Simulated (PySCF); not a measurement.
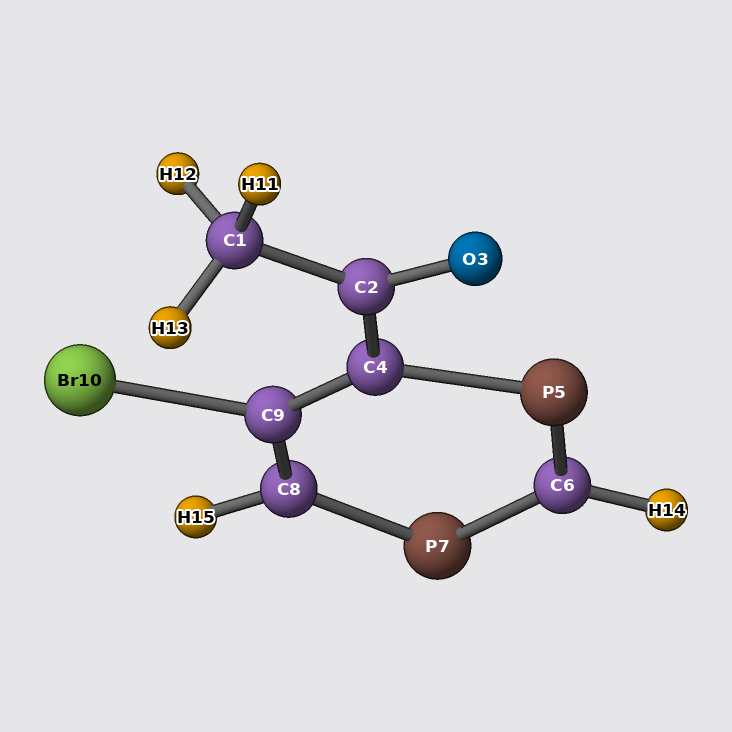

The questions are on isotropic NMR shieldings of the H atoms. The computed structure is the end point of a GFN2-xTB optimisation. No frequency run is at hand to confirm it as a minimum. Level of theory: GIAO PBE0/pcSseg-1 NMR shielding, non-relativistic, gas phase (PySCF 2.14.0).

Give the isotropic NMR shieldings of the H atoms atom by atom.

```
atom  σ (ppm)
 H11    28.91
 H12    28.48
 H13    28.50
 H14    20.76
 H15    22.21
```

The geometry is semi-empirical. Around Br, P such bond lengths and angles can be off by a tenth of an ångström or more and by several degrees, and values that hang on the shape move with them.

Run time: the PBE0/pcSseg-1 NMR shielding run behind this (15 atoms in its input) took 2.1 min of wall time on one thread of Arm Neoverse N1, with a peak memory of 1.1 GiB. The host was shared, so the time is rough.
